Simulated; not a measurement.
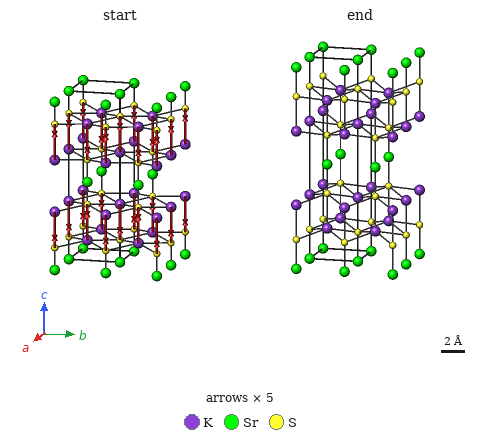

The structure of a crystal of K2SrS2 (built on the K2NiO2-139 type type) before (left) and after (right) a relaxation, at one scale. The red arrows give the displacements (the part carried along by the change of the cell is left out), 5 times their true length.

Style: ball-and-stick. Shown: the conventional cell (2 times the calculation's cell), repeated 2 × 2 × 1 with one cell outlined, slightly off an axis. Lengths and directions refer to the drawn axes.

Computed with an electronic-structure code, DFT, PBEsol, plane waves, PAW. (plane-wave cutoff 420 eV; k-point mesh 6 × 6 × 6; occupations fermi dirac; smearing width 0.03 eV; no spin polarisation; cell and atoms relaxed; force threshold 0.01 eV/Å; at most 120 steps)

**What changed between the two?**

The energy falls by 1225 meV per atom in 9 accepted moves (11 points after the start). The largest force component goes from 11 to 0.00074 eV/Å. The pressure goes from 13.21 to 0.01 GPa. The SCF was repeated twice at an unchanged geometry on a basis and grid sized afresh for the cell, which shifted the energy by 1.4 meV per atom at most. The largest moves relative to the cell, 0.52 Å, are those of K atoms. Largest moves by element: K 0.52 Å, S 0.22 Å. Sr stays in place. Cell: a = b 4.759 → 4.494 Å (−5.6 %), c 15.451 → 18.515 Å (+19.8 %). Volume +6.9 %. Among the contacts that change: S–Sr 2.051 → 2.681 Å, K–S 3.382 → 3.253 Å, K–S 3.289 → 3.196 Å. Bond angles that change, for instance: S–K–S 168.6° → 155.2°, K–S–K 168.6° → 155.2°, K–S–K 84.3° → 77.6°. The space group stays I4/mmm (No. 139). Cost: 47 s on 2 threads of Arm Neoverse V2, with other jobs on the host, peak memory 0.46 GiB.
